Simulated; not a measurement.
# Electronic density of states of amorphous Ge₃₄Se₆₆ by PBE and r²SCAN

Amorphous Ge₃₄Se₆₆. The cell has 80 atoms. It was melted and quenched with a machine-learned potential, then relaxed with PBE. The same atoms were then run with PBE and r²SCAN, each at the Γ point alone. Each curve has its zero at its own highest filled level.

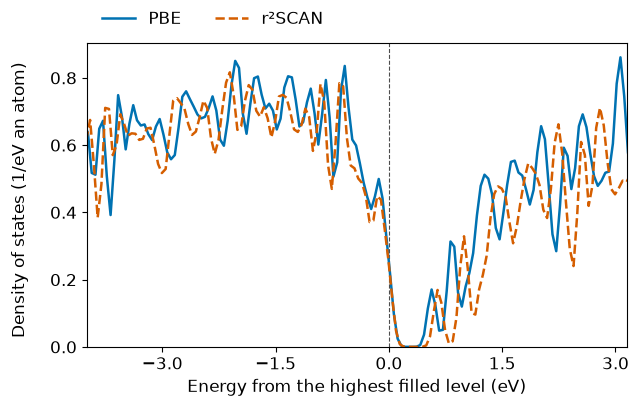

```
functional  gap (eV)
       PBE      0.57
    r²SCAN      0.65
```

From PBE to r²SCAN the gap grows by 0.08 eV, from 0.57 to 0.65 eV.

Unless a measurement is named, the values are calculated.

Run times and hardware (SCF and DOS, Ge27Se53, 80 atoms, k-mesh 1×1×1), all on 4 threads of Arm Neoverse V1, shared host:

| level | cutoff | wall time |
| --- | --- | --- |
| PBE+D3(BJ) | 420 eV | 55 s |
| r2SCAN+D3(BJ) | 500 eV | 2.2 min |
